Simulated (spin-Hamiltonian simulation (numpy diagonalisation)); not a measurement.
# EPR of a phosphorus-centred radical as the crystal turns

Each point is a computed resonance of a phosphorus-centred radical at 9.4 GHz for one direction of the field in the zy plane. Spin S = 1/2; g = 2.0055; A⊥(³¹P) = 1621 MHz and A∥(³¹P) = 2170 MHz.

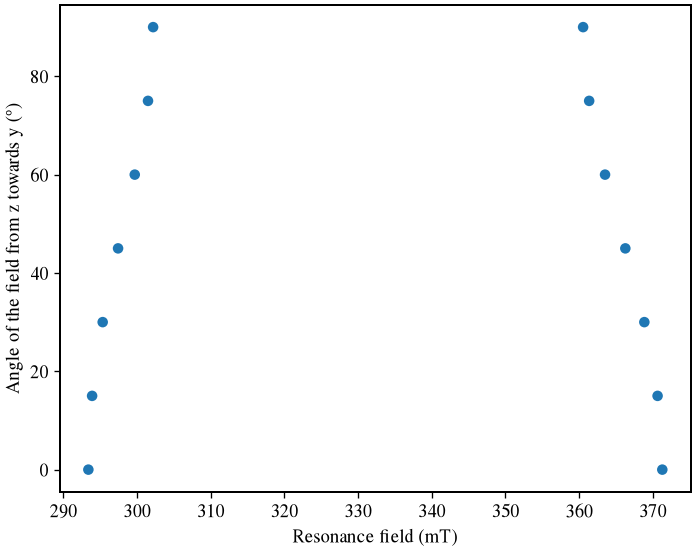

The ³¹P nucleus, with spin 1/2, splits the resonance into two. With the field along z the lines run from 293.4 to 371.3 mT, so |A| = g μ_B ΔB/h = 2190 MHz for a mean step of 77.89 mT. With the field along y the lines run from 302.2 to 360.6 mT, so |A| = g μ_B ΔB/h = 1640 MHz for a mean step of 58.35 mT.
